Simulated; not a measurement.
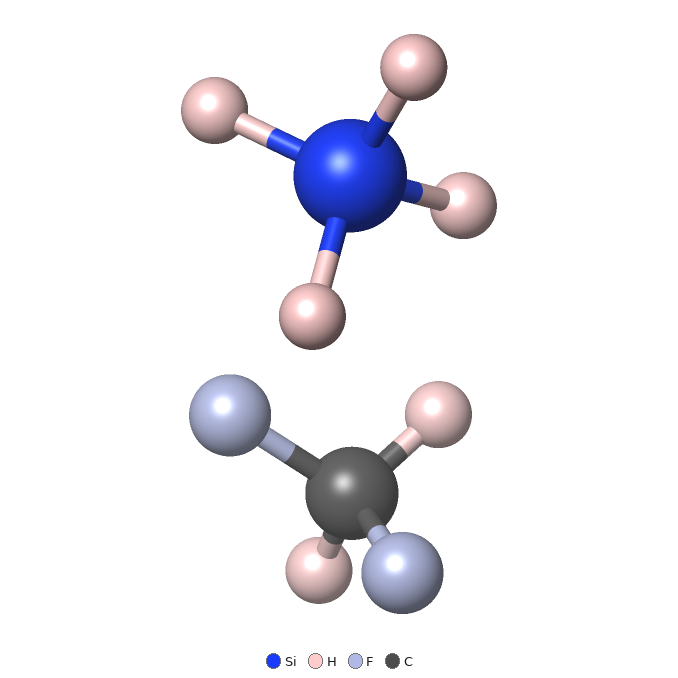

Computed geometry: PBE0-D4/def2-TZVP optimisation. Level of theory: RKS r2SCAN-D4/def2-TZVPPD.

Predict the main results.

The species is CH₆F₂Si (`FCF.[SiH4]`).
- dispersion correction: −3.1 kJ/mol

The r2SCAN-D4/def2-TZVPPD run behind this (10 atoms in its input) took 6.5 s (wall time) on 4 threads of Arm Neoverse N1. The host was shared, so the time is rough. The program was a development build.
